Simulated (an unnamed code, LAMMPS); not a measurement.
# Al2O3 with crystalline order left by the classical run (155 atoms) in motion, part 2 of 3

Aim: follow Al2O3 with crystalline order left by the classical run (155 atoms) for a short time with forces from DFT, then look at structure and electrons in the last frame.

unnamed code; Kohn-Sham DFT, revPBE, PAW (set soft_2), plane waves.

The cell: 62 Al and 93 O. The quench rate of 20 K/ps is orders of magnitude faster than experiment. The starting topology of bonds comes from the classical model. Sampling is at Γ alone, for a cell whose shortest periodic width is 12 Å.

So far. Step 3 (Single point at the start): Neighbours are counted within 2.27 Å (O-Al).

### Step 4. Dynamics at 900 K

A Langevin thermostat couples each atom to a heat bath, at the price of damped dynamics. The time step is 1.0 fs.

The input, input.yaml:

```yaml
crystal:
  lattice:
    - [11.6041, 0.0, 0.0]
    - [0.0, 11.6041, 0.0]
    - [0.0, 0.0, 11.6041]
  atoms:
    [... the 155 atom lines of step 3 ...]
kpoints:
  mp_grid: { grid: [1, 1, 1] }
hamiltonian:
  xc: revpbe
scf:
  occupations: { method: fermi_dirac, width: 0.078 }
output:
  forces: true
md:
  timestep: 1.0
  n_steps: 174
  ensemble: nvt_langevin
  temperature: 900
  initial_velocities: maxwell_boltzmann
  seed: 716
```

Command:

```sh
dft run input.yaml --threads 4 --pin off --max-ram 8192MiB --backend cpu --events-out ev --progress --plain --runs-dir out
```

Numbers of over 12 decimals in the logs are rounded to 6 here.

The log of the run:

```text
Warning: md: disabling space-group detection — thermal motion breaks the input geometry's symmetry, so no spatial operation reduces the k-mesh or symmetrises the density; time reversal is kept, so that k and −k are solved as one point where they differ and the mesh holds both, and exact exchange and, on two spinor components, a DFT+U term hold to it where the run has them: [...]
[...]
Crystal: 155 atoms, lattice volume = 1562.552 Å³
Basis set: ecut = 420 eV, 30647 PW (Γ), exchange–correlation on 160×160×160 points (8 copies of the dense FFT grid, shifted against one another)
Bands: 527, of which v1, the nominal top of the filled ones, is band 372 counted from 1 (371 counted from 0)
Symmetry: 1 space group operations
k-points: 1
[...]
SCF iter   1: F=—  HF=-86550.401568 eV  |F-HF|=—  |Δ(HF+E_count)|=         —  Δρ=3.76e-3  dr2=2.40e-1  ethr=1.77e-3  ⟨swp⟩=6.0  Hψ=2355  notcnv=0  defer=71
[...]
SCF iter   8: F=-86550.377468 eV  HF=-86550.377468 eV  |F-HF|=1.42e-8  |Δ(HF+E_count)|=   1.63e-8  Δρ=1.43e-6  dr2=2.48e-8  ethr=1.34e-11  ⟨swp⟩=4.0  Hψ=1364  notcnv=0
SCF 1 converged in 8 iterations: F = -86550.377468 eV  dr2 = 2.48e-8
[...]
md step     0: t =     0.00 fs  T =   894.2 K  F+E_penalty+E_count = -86550.37746820 eV  E_kin = 17.915436 eV  (8 SCF iters)
[...]
md step     1: t =     1.00 fs  T =   890.0 K  F+E_penalty+E_count = -86550.20470440 eV  E_kin = 17.830842 eV  (7 SCF iters)
[...]
md step     2: t =     2.00 fs  T =   865.0 K  F+E_penalty+E_count = -86549.75499896 eV  E_kin = 17.330625 eV  (7 SCF iters)
md step     3: t =     3.00 fs  T =   830.7 K  F+E_penalty+E_count = -86549.06317727 eV  E_kin = 16.644273 eV  (7 SCF iters)
md step     4: t =     4.00 fs  T =   800.9 K  F+E_penalty+E_count = -86548.17178205 eV  E_kin = 16.046685 eV  (7 SCF iters)
md step     5: t =     5.00 fs  T =   753.5 K  F+E_penalty+E_count = -86547.12603926 eV  E_kin = 15.095993 eV  (5 SCF iters)
md step     6: t =     6.00 fs  T =   719.8 K  F+E_penalty+E_count = -86545.98376728 eV  E_kin = 14.420597 eV  (6 SCF iters)
md step     7: t =     7.00 fs  T =   689.7 K  F+E_penalty+E_count = -86544.81159072 eV  E_kin = 13.817588 eV  (5 SCF iters)
md step     8: t =     8.00 fs  T =   639.9 K  F+E_penalty+E_count = -86543.69608528 eV  E_kin = 12.821375 eV  (5 SCF iters)
md step     9: t =     9.00 fs  T =   593.3 K  F+E_penalty+E_count = -86542.69731703 eV  E_kin = 11.886461 eV  (5 SCF iters)
md step    10: t =    10.00 fs  T =   563.0 K  F+E_penalty+E_count = -86541.82173015 eV  E_kin = 11.279928 eV  (7 SCF iters)
md step    11: t =    11.00 fs  T =   518.0 K  F+E_penalty+E_count = -86541.11776447 eV  E_kin = 10.378888 eV  (6 SCF iters)
md step    12: t =    12.00 fs  T =   502.9 K  F+E_penalty+E_count = -86540.60811654 eV  E_kin = 10.075703 eV  (5 SCF iters)
md step    13: t =    13.00 fs  T =   490.9 K  F+E_penalty+E_count = -86540.25054059 eV  E_kin = 9.835434 eV  (5 SCF iters)
md step    14: t =    14.00 fs  T =   484.9 K  F+E_penalty+E_count = -86540.03831793 eV  E_kin = 9.715124 eV  (6 SCF iters)
md step    15: t =    15.00 fs  T =   487.0 K  F+E_penalty+E_count = -86539.95618443 eV  E_kin = 9.758098 eV  (6 SCF iters)
md step    16: t =    16.00 fs  T =   491.5 K  F+E_penalty+E_count = -86539.96942182 eV  E_kin = 9.847072 eV  (6 SCF iters)
md step    17: t =    17.00 fs  T =   503.5 K  F+E_penalty+E_count = -86540.03429105 eV  E_kin = 10.087511 eV  (6 SCF iters)
md step    18: t =    18.00 fs  T =   521.4 K  F+E_penalty+E_count = -86540.12553505 eV  E_kin = 10.445557 eV  (6 SCF iters)
md step    19: t =    19.00 fs  T =   520.0 K  F+E_penalty+E_count = -86540.24265716 eV  E_kin = 10.418356 eV  (6 SCF iters)
md step    20: t =    20.00 fs  T =   523.2 K  F+E_penalty+E_count = -86540.37757954 eV  E_kin = 10.482018 eV  (7 SCF iters)
md step    21: t =    21.00 fs  T =   522.6 K  F+E_penalty+E_count = -86540.52348042 eV  E_kin = 10.469523 eV  (6 SCF iters)
md step    22: t =    22.00 fs  T =   538.5 K  F+E_penalty+E_count = -86540.67884655 eV  E_kin = 10.789649 eV  (5 SCF iters)
md step    23: t =    23.00 fs  T =   550.5 K  F+E_penalty+E_count = -86540.84180073 eV  E_kin = 11.030262 eV  (5 SCF iters)
[...]
md step   167: t =   167.00 fs  T =   832.5 K  F+E_penalty+E_count = -86537.84969002 eV  E_kin = 16.680180 eV  (6 SCF iters)
md step   168: t =   168.00 fs  T =   834.7 K  F+E_penalty+E_count = -86537.64646505 eV  E_kin = 16.723286 eV  (6 SCF iters)
md step   169: t =   169.00 fs  T =   796.5 K  F+E_penalty+E_count = -86537.42418436 eV  E_kin = 15.958554 eV  (6 SCF iters)
md step   170: t =   170.00 fs  T =   794.0 K  F+E_penalty+E_count = -86537.18489891 eV  E_kin = 15.907464 eV  (7 SCF iters)
md step   171: t =   171.00 fs  T =   796.7 K  F+E_penalty+E_count = -86536.94356203 eV  E_kin = 15.961166 eV  (5 SCF iters)
md step   172: t =   172.00 fs  T =   808.3 K  F+E_penalty+E_count = -86536.73949272 eV  E_kin = 16.193797 eV  (6 SCF iters)
md step   173: t =   173.00 fs  T =   803.9 K  F+E_penalty+E_count = -86536.60122459 eV  E_kin = 16.106417 eV  (6 SCF iters)
[...]
md step   174: t =   174.00 fs  T =   799.8 K  F+E_penalty+E_count = -86536.52578903 eV  E_kin = 16.023889 eV  (7 SCF iters)
SCF converged after 7 iterations
Free energy (F): -86536.525789 eV
[...]
Internal energy: -86536.525789 eV  (E = F + TS)
E sigma→0 (E₀):  -86536.525789 eV
Fermi energy:    8.336163 eV
[...]
--- Forces (eV/Å), atoms counted from 1 ---
  atom   1  Al    -0.68435750     0.68810654     1.84682623
  atom   2  Al    -0.83034110     1.70068527    -0.68661195
  atom   3  Al     0.73340305    -0.32607147     0.07900216
  atom   4  Al     0.02666958    -1.23233495     0.57628068
  atom   5  Al    -0.43350416     0.23860157     2.15798694
  atom   6  Al     1.72394779    -0.79367721     0.20561209
  atom   7  Al    -1.49408058    -0.25302342    -0.47531593
  atom   8  Al    -1.32392683     0.11264951    -0.51141585
  atom   9  Al    -0.35157058    -0.93257313     0.01559826
  atom  10  Al    -0.20403609    -0.51952817    -0.78588822
  atom  11  Al    -0.11821815    -0.18783155    -1.29026285
  atom  12  Al     0.50382262     0.70640394     0.09908101
  atom  13  Al     2.11536482     1.11237435     0.08466322
  atom  14  Al     0.41865272     0.35730980    -0.36996502
[...]
atom 154  O      1.66724374    -0.08842685     0.22060200
  atom 155  O     -0.72631222     0.53360630     0.71280333
  max |Σ_I F_I| component: 2.80e-5 eV/Å
--- MD trajectory: 174 steps, t = 0.0 → 174.0 fs ---
  final state: T = 799.8 K   F+E_penalty+E_count = -86536.52578903 eV   E_kin = 16.023889 eV
```

Wall time 37 min (4 threads of Arm Neoverse V2, shared host); peak memory 2.6 GiB; 2.4 h of CPU time.

The program notes that it switched symmetry off.

Rows from the run:

| time (fs) | T (K) | potential (meV/atom) |
| --- | --- | --- |
| 0.0 | 894 | 0.0 |
| 12.0 | 503 | 63.0 |
| 23.0 | 551 | 61.5 |
| 35.0 | 597 | 62.5 |
| 46.0 | 610 | 66.3 |
| 58.0 | 633 | 70.1 |
| 70.0 | 688 | 69.9 |
| 81.0 | 697 | 75.7 |
| 93.0 | 799 | 70.3 |
| 104.0 | 797 | 70.2 |
| 116.0 | 736 | 80.0 |
| 128.0 | 726 | 85.5 |
| 139.0 | 785 | 82.2 |
| 151.0 | 858 | 78.6 |
| 162.0 | 798 | 82.1 |
| 174.0 | 800 | 89.4 |

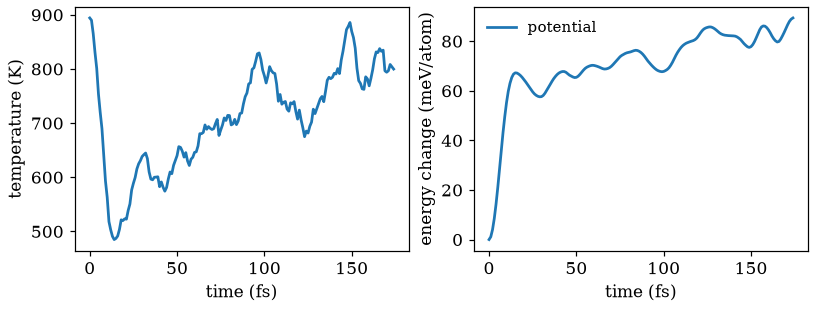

Temperature and energies against time.

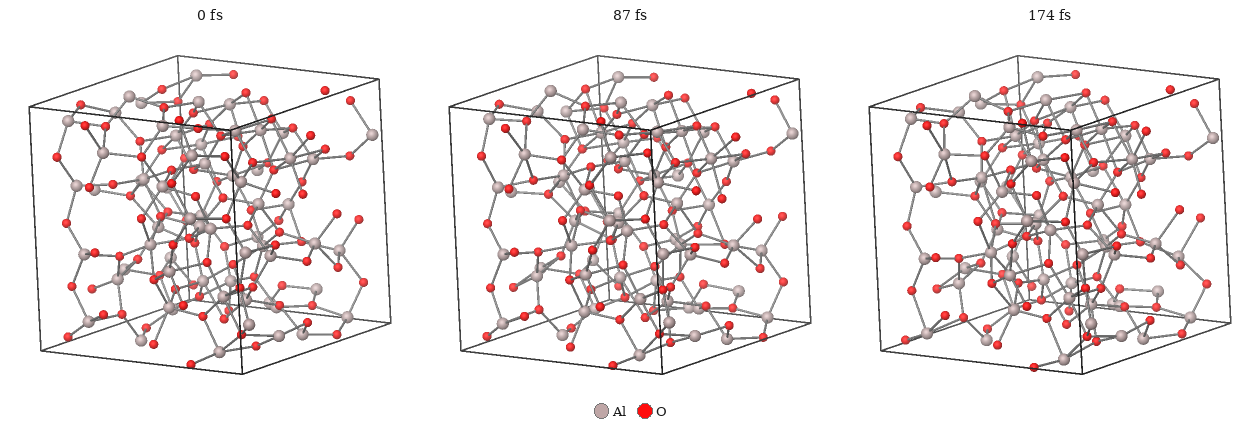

3 frames of the run. Bonds to atoms that aren't drawn are left out.

Mean square displacement from the first frame to the last: Al 0.048 Å², O 0.047 Å².

Table of mean square displacement by time lag:

| time lag (fs) | Al (Å²) | O (Å²) |
| --- | --- | --- |
| 1.0 | 6.6e-5 | 1.1e-4 |
| 8.0 | 0.00392 | 0.00635 |
| 15.0 | 0.0121 | 0.0189 |
| 22.0 | 0.0220 | 0.0325 |
| 26.0 | 0.0275 | 0.0393 |
| 33.0 | 0.0359 | 0.0482 |
| 40.0 | 0.0425 | 0.0540 |
| 47.0 | 0.0475 | 0.0582 |
| 54.0 | 0.0516 | 0.0620 |
| 61.0 | 0.0550 | 0.0653 |
| 65.0 | 0.0567 | 0.0668 |
| 72.0 | 0.0593 | 0.0688 |
| 79.0 | 0.0614 | 0.0700 |
| 87.0 | 0.0634 | 0.0710 |

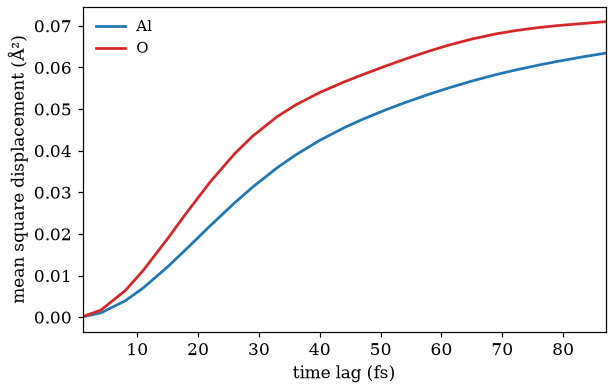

Mean square displacement against time lag.

Over the second half of 174 fs the temperature averages 777 K with swings of 47 K r.m.s. From first frame to last Al has the largest mean square displacement, 0.048 Å² at the end; the farthest move is 0.50 Å. The count of bonds goes from 292 in the first frame to 303 in the last, by one set of cutoffs: 2 pairs passed out of them and 13 came within. The run spans 0.17 ps, too short for its means to be equilibrium values.

### Step 5. Local order late in the run

The g(r) is a mean over the second half; what follows it is taken at the last frame.

Bonds before and after, by the cutoffs listed below:

| pair | bonds before | bonds after | mean before (Å) | mean after (Å) | spread before (Å) | spread after (Å) |
| --- | --- | --- | --- | --- | --- | --- |
| O-Al | 292 | 303 | 1.874 | 1.903 | 0.154 | 0.155 |

Density 3.36 g/cm³, 10.08 Å³ an atom.

Mean of 14 frames. Pair distribution functions g(r), in bins of 0.2 Å:

| r (Å) | total | O-O | O-Al | Al-Al |
| --- | --- | --- | --- | --- |
| 1.60 | 0.17 | 0.00 | 0.36 | 0.00 |
| 1.80 | 2.77 | 0.00 | 5.75 | 0.00 |
| 2.00 | 1.15 | 0.00 | 2.39 | 0.00 |
| 2.20 | 0.23 | 0.02 | 0.46 | 0.00 |
| 2.40 | 0.31 | 0.53 | 0.24 | 0.01 |
| 2.60 | 0.87 | 1.99 | 0.28 | 0.12 |
| 2.80 | 1.52 | 3.11 | 0.32 | 1.58 |
| 3.00 | 1.40 | 2.27 | 0.37 | 2.55 |
| 3.20 | 1.17 | 1.17 | 0.71 | 2.52 |
| 3.40 | 1.08 | 0.74 | 1.03 | 1.97 |
| 3.60 | 0.99 | 0.57 | 1.35 | 0.89 |
| 3.80 | 0.86 | 0.41 | 1.31 | 0.55 |
| 4.00 | 0.84 | 0.35 | 1.33 | 0.48 |
| 4.20 | 0.86 | 0.41 | 1.31 | 0.51 |
| 4.40 | 1.02 | 0.74 | 1.31 | 0.79 |
| 4.60 | 1.08 | 1.11 | 1.11 | 0.91 |
| 4.80 | 1.08 | 1.38 | 0.91 | 0.90 |
| 5.00 | 0.97 | 1.32 | 0.73 | 0.89 |
| 5.20 | 0.97 | 1.38 | 0.67 | 0.96 |
| 5.40 | 1.02 | 1.45 | 0.64 | 1.18 |
| 5.60 | 1.06 | 1.33 | 0.76 | 1.33 |

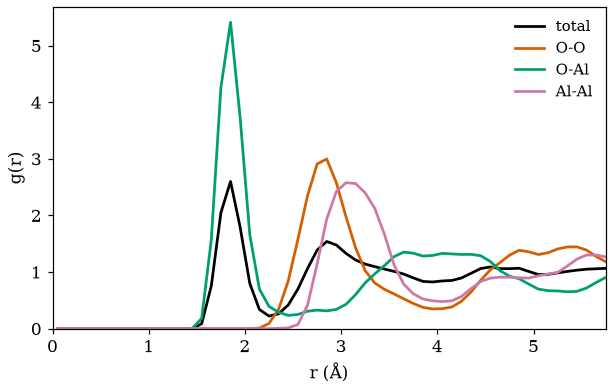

Pair distribution functions, lightly smoothed.

Bonds by pair of elements; cutoffs follow the first minimum of g(r), held within bounds set by covalent radii, and pairs that aren't listed don't count as bonded:

| pair A-B | cutoff (Å) | bonds | mean length (Å) | spread (Å) | shortest (Å) | B about A | A about B |
| --- | --- | --- | --- | --- | --- | --- | --- |
| O-Al | 2.48 | 303 | 1.90 | 0.155 | 1.61 | 3.26 | 4.89 |

How many atoms have how many bonded neighbours:

| element | mean | 2 | 3 | 4 | 5 | 6 |
| --- | --- | --- | --- | --- | --- | --- |
| Al | 4.89 | 0 | 0 | 22 | 25 | 15 |
| O | 3.26 | 1 | 68 | 23 | 1 | 0 |

Bond angles (no mean is given where the spread exceeds 20°):

| angle | count | mean (°) | spread (°) |
| --- | --- | --- | --- |
| O-Al-O | 607 | - | - |
| Al-O-Al | 353 | 113 | 17.8 |

Oxygen atoms by the number of network formers (Si, P, Ge, B, Al, As, Ga) bound to them:

| network formers bound to O | O atoms | per cent |
| --- | --- | --- |
| 0 | 0 | 0 |
| 1 | 0 | 0 |
| 2 | 1 | 1.1 |
| 3 | 68 | 73.1 |
| 4 | 23 | 24.7 |
| 5 | 1 | 1.1 |

Network units: each former by its oxygen neighbours and how many of them bridge to another former:

| former | O neighbours | bridging O | atoms |
| --- | --- | --- | --- |
| Al | 4 | 4 | 22 |
| Al | 5 | 5 | 25 |
| Al | 6 | 6 | 15 |

Bond length by coordination (bonds to H left out):

| element | coordination | atoms | mean bond length (Å) |
| --- | --- | --- | --- |
| Al | 4 | 22 | 1.81 |
| Al | 5 | 25 | 1.91 |
| Al | 6 | 15 | 1.98 |
| O | 2 | 1 | 1.80 |
| O | 3 | 68 | 1.87 |
| O | 4 | 23 | 1.97 |
| O | 5 | 1 | 2.12 |

Rings of the network by King's shortest-path rule, up to 12 atoms, one path for each pair of neighbours; H, halogens, alkali and alkaline-earth atoms are left out, and the last column divides by all other atoms, bonded or not:

| ring size (atoms) | rings | per network atom |
| --- | --- | --- |
| 4 | 62 | 0.4 |
| 6 | 161 | 1.04 |
| 8 | 159 | 1.03 |
| 10 | 6 | 0.039 |

First main peaks of g(r), for some of the pairs, lie near 2.8 Å (O-O), 1.8 Å (O-Al) and 3.0 Å (Al-Al). Counting bonds as in the table, 40 % of Al atoms have 5 and 73 % of O atoms have 3 bonded neighbours. 1 % of the oxygens bridge two formers (Al) and 0 % are non-bridging; 73 % join three; 25 % join four; 1 % join five. The commonest Al unit has 5 oxygens, 5 of them shared with other formers (25 of 62 atoms). Bonds at O atoms with 3 neighbours average 1.87 Å, against 1.97 Å at those with 4. Rings of 6 atoms are the most common (41 % of those counted); sizes run from 4 to 10.

(Part 2 of 3 ends here.)

[Logs are printed without paths, hosts, clocks, repeated set-up lines and the standing remarks that a program may print on its own settings, such as how far it seeks lower states.]

[Hosts, paths, dates, database ids (printed as entryN), source tags and the programs' standing remarks are cut or masked in the printed files.]
